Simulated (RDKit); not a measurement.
C$_{3}$H$_{5}$ClSi: single-point calculation

The run: single-point calculation of C$_{3}$H$_{5}$ClSi. Method and program: UFF (RDKit 2026.09.1).

The geometry comes from this level: PBE0-D4/def2-TZVP.

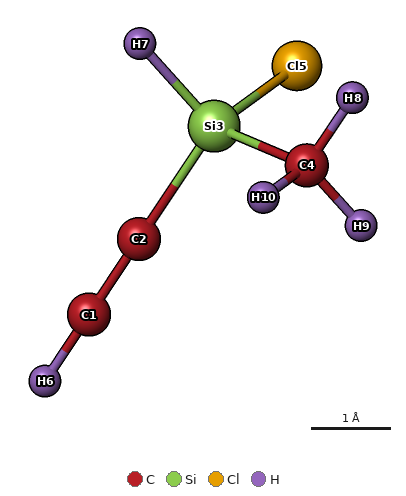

Figure 1. The structure (ball-and-stick view, seen at a tilt; atoms are numbered from 1 in the order of the input). Bond lengths as drawn: Cl–Si 2.06 Å, C–C 1.21 Å, C–H 1.07 to 1.09 Å, C–Si 1.82 to 1.85 Å and H–Si 1.48 Å.

### Summary

```json
{"quantity": "outcome", "value": "converged"}
{"quantity": "total energy", "value": "−0.000159 hartree"}
{"quantity": "largest force", "value": "0.694 eV/Å"}
{"quantity": "hardware", "value": "1 thread of Arm Neoverse V2, 24 GiB of memory available, shared host"}
{"quantity": "peak memory", "value": "0.075 GiB"}
```

### Input (ff.py)
```python
# UFF energy with RDKit
import json
import numpy as np
from rdkit import Chem
from rdkit.Chem import AllChem

molecule = Chem.MolFromMolFile("mol.sdf", removeHs=False)
symbols = [a.GetSymbol() for a in molecule.GetAtoms()]
start = molecule.GetConformer().GetPositions().copy()

ff = AllChem.UFFGetMoleculeForceField(molecule)
e = ff.CalcEnergy()
g = np.array(ff.CalcGrad()).reshape(-1, 3)
print(f"UFF energy {e:.5f} kcal/mol, gradient norm {np.linalg.norm(g):.4f} kcal/mol/angstrom")
json.dump(dict(symbols=symbols, start=start.tolist(), energy=e, gradient=g.tolist()), open("results.json", "w"))
```

### File mol.sdf
```

     RDKit          3D

 10  9  0  0  0  0  0  0  0  0999 V2000
    0.0473    1.0041    2.4167 C   0  0  0  0  0  0  0  0  0  0  0  0
   -0.0483    0.8215    1.2284 C   0  0  0  0  0  0  0  0  0  0  0  0
   -0.1621    0.5244   -0.5646 Si  0  0  1  0  0  4  0  0  0  0  0  0
    0.3089   -1.2206   -0.9704 C   0  0  0  0  0  0  0  0  0  0  0  0
   -2.1027    0.8705   -1.1543 Cl  0  0  0  0  0  0  0  0  0  0  0  0
    0.1272    1.1692    3.4670 H   0  0  0  0  0  0  0  0  0  0  0  0
    0.6895    1.5126   -1.2641 H   0  0  0  0  0  0  0  0  0  0  0  0
    0.2281   -1.3984   -2.0448 H   0  0  0  0  0  0  0  0  0  0  0  0
   -0.3447   -1.9234   -0.4501 H   0  0  0  0  0  0  0  0  0  0  0  0
    1.3397   -1.4109   -0.6606 H   0  0  0  0  0  0  0  0  0  0  0  0
  2  1  3  0
  3  2  1  0
  4  3  1  0
  5  3  1  0
  6  1  1  0
  3  7  1  6
  8  4  1  0
  9  4  1  0
 10  4  1  0
M  END
$$$$
```

Command:
```bash
python ff.py
```

### Log
```
UFF energy -0.09995 kcal/mol, gradient norm 31.4955 kcal/mol/angstrom
```

Timing: the RDKit run behind this (10 atoms in its input) needed 0.16 s (wall time) on one thread of Arm Neoverse V2. The machine was shared with other jobs, which can slow a run.
